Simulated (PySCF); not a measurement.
# Atomic calculation, with input and output: Sn³⁶⁺

System: Sn³⁶⁺, configuration 1s2 2s2 2p6 3s2 3p2, multiplicity 3.
Method: unrestricted PBE0, even-tempered 16s10p4d4f, non-relativistic, point nucleus (PySCF).

### Log (extracts)
```
damping factor = 0
level_shift factor = 0
DIIS = <class 'pyscf.scf.diis.CDIIS'>
diis_start_cycle = 1
diis_space = 10
diis_damp = 0
SCF conv_tol = 1e-09
SCF conv_tol_grad = None
number electrons alpha = 8  beta = 6
XC functionals = PBE0
    C. Adamo and V. Barone.,  J. Chem. Phys. 110, 6158 (1999)
    M. Ernzerhof and G. E. Scuseria.,  J. Chem. Phys. 110, 5029 (1999)
cycle= 1 E= -4948.28629294956  delta_E= -0.00779  |g|= 0.0246  |ddm|= 0.0346
cycle= 2 E= -4948.28631794519  delta_E= -2.5e-05  |g|= 0.00212  |ddm|= 0.0026
cycle= 3 E= -4948.28631816771  delta_E= -2.23e-07  |g|= 8.71e-05  |ddm|= 0.000261
cycle= 4 E= -4948.2863181679  delta_E= -1.95e-10  |g|= 3.24e-06  |ddm|= 7.54e-06
converged SCF energy = -4948.2863181679  <S^2> = 2.0004082  2S+1 = 3.0002721
```

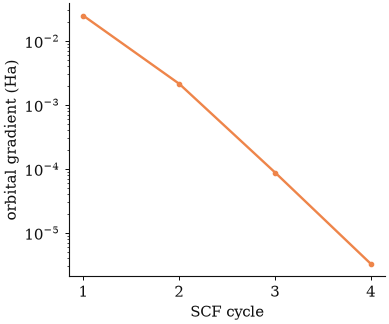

Figure 1. Convergence: orbital gradient against the SCF cycle. The residual falls at every step. It goes from 0.025 to 3.2×10⁻⁶ in 4 steps.

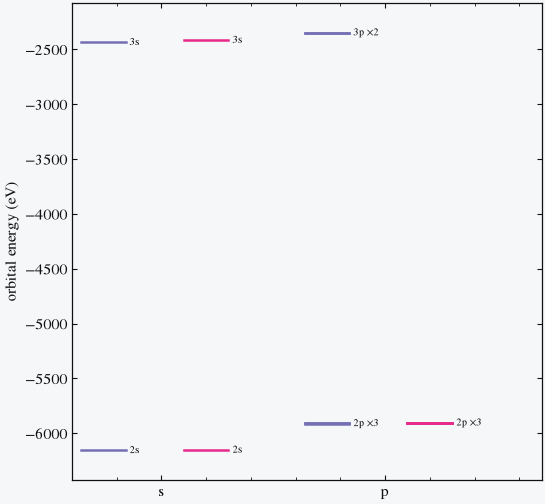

Figure 2. Orbital energies of the mean field, from the top down to −6157 eV, by angular momentum, α spin at the left of each column and β at the right; ×n counts the orbitals under one label. The highest filled orbital is 3p α at −2350 eV, the lowest empty one p α at −2330 eV.

### Input file
```python
from pyscf import gto, scf, dft, mp, cc
mol = gto.M(atom="Sn 0 0 0", charge=36, spin=2, symmetry="D2h",
            basis=gto.etbs([(0, 16, 5.9, 2.5), (1, 10, 7.7, 2.5), (2, 4, 32, 2.7), (3, 4, 48, 2.7)]))
mf = dft.UKS(mol, xc="PBE0")
mf.irrep_nelec = {'Ag': (3, 3), 'B1u': (2, 1), 'B2u': (2, 1), 'B3u': (1, 1)}
mf.kernel()
```

The script is an equivalent of what the driver set up; the driver started from orbitals of its own, so the log can be shorter than this script's would be, and it computed the properties (radii, ⟨L²⟩, response) afterwards. It held the occupations shell by shell, which the script's counts by irreducible representation don't always enforce.

### Key numbers

- outcome: converged
- total energy: −4948.2863 hartree
- kinetic energy: 4948.5898 hartree
- ⟨S²⟩: 2.000
- ⟨L²⟩: 2.00
- SCF iterations: 4
- hardware: 1 CPU thread, shared host
- CPU time: 0.9 s (integrals apart)

### Notes

Relativity is left out, which matters for an atom this heavy.
